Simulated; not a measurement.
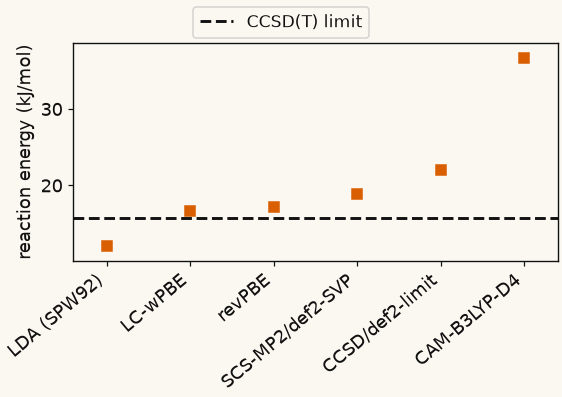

Electronic reaction energy of AlB₂SiH₇O (BOB[SiH2][AlH2]) + AlHSF₂ ([F][Al]([F])[SH]) → AlBH₂SF₂ (B[S][Al]([F])[F]) + AlBSiH₆O (OB[SiH2][AlH2]) (SMILES in brackets) at several levels (functionals in def2-TZVPP unless a basis is named), isolated molecules at PBE0-D4 triple-zeta geometries, minima by their frequencies, no zero-point or thermal terms. The line is frozen-core CCSD(T) at the basis limit (MP2 extrapolated from triple and quadruple zeta, plus CCSD(T) less MP2 in a smaller set). No dispersion term is added to LC-wPBE and revPBE. The distance of SCS-MP2/def2-SVP to the limit includes basis error.

What do zero-point energy and temperature add?

Zero-point change 8.4 kJ/mol; at 298.15 K and 1 bar the CCSD(T) limit plus thermal terms gives an enthalpy of reaction of 22.0 and a free energy of 28.1 kJ/mol (harmonic PBE0-D4 modes, ideal gas).

Which level comes closest to the line (CCSD(T) limit), and which misses most?

Closest LC-wPBE (16.6 kJ/mol), against 15.8 kJ/mol; farthest CAM-B3LYP-D4 (36.6 kJ/mol).

Known limits of this run: one conformer of each flexible molecule.
